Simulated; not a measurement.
```xyz
13

Al   -1.3525    0.0683    0.4212
C     1.1502   -1.2266    1.3538
H    -1.8619   -1.2193   -0.3533
H    -1.6591    0.3850    1.9353
H     1.1908   -0.2316    0.9026
O    -0.5779    1.2861   -0.4611
C    -0.1715    1.3821   -1.7935
H     2.0674   -1.7556    1.0957
H     0.3111   -1.8133    0.9663
H     1.0613   -1.1331    2.4344
H    -0.5001    0.5267   -2.3987
H     0.9212    1.4390   -1.8561
H    -0.5790    2.2921   -2.2464
```

The product side of a reaction path; geometry: PBE0-D4/def2-TZVP.

These are results of an electronic-structure code, RKS PBE0-D4/def2-TZVPP, not measurements.

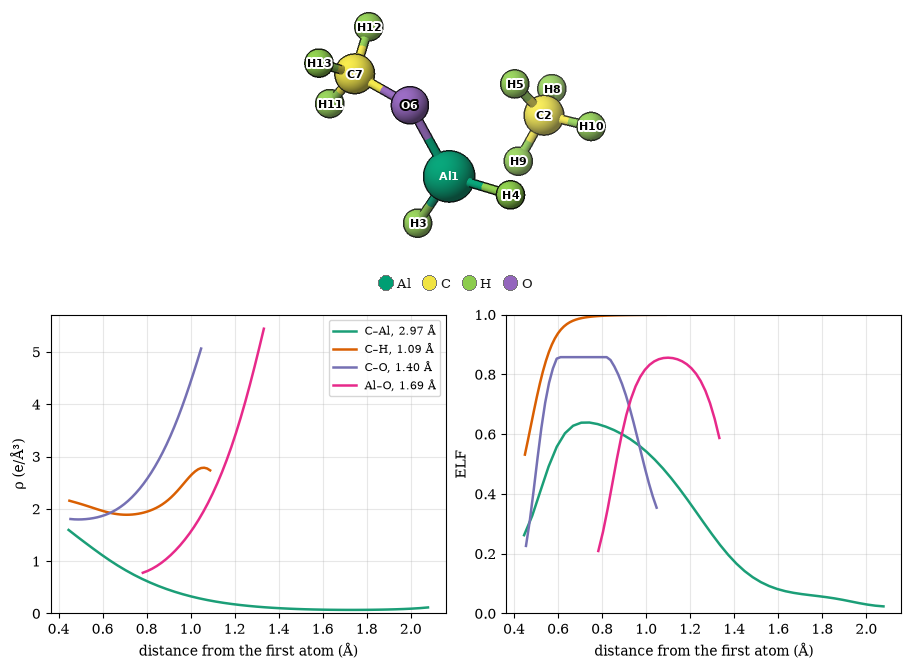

CH5AlO···CH4. Total electron density and ELF along straight lines between neighbouring atoms. The curves leave out the atomic cores. The structure is drawn too.

### What can be read from the curves?

C2···Al1 (2.97 Å): the density falls to about 0.07 e/Å³ on the way; the ELF is about 0.10 at the midpoint.
C–H (1.09 Å): the density is about 2 e/Å³ at the midpoint; the ELF climbs to about 1 towards the hydrogen, as it does in any bond to H; an ordinary covalent bond to hydrogen.
C–O (1.40 Å): the density is about 2.1 e/Å³ at the midpoint, with its minimum of 1.8 e/Å³ about 0.5 Å from C; the ELF peaks at about 0.85 between the atoms; a shared but strongly polarised pair.
Al–O (1.69 Å): the density is about 0.91 e/Å³ at the midpoint; the ELF peaks at about 0.85 in the valence shell of O, 0.6 Å from its nucleus, and is about 0.45 at the midpoint.

Time and hardware: a run of the PBE0-D4/def2-TZVPP calculation behind this (13 atoms in its input) took 2.7 s on 4 threads of Arm Neoverse V2. Launch command: `dft run in.yaml --threads 4 --pin off --events-out ev --progress --plain --max-ram 9574MiB`. The host was shared, so the time is rough. The program was a development build.
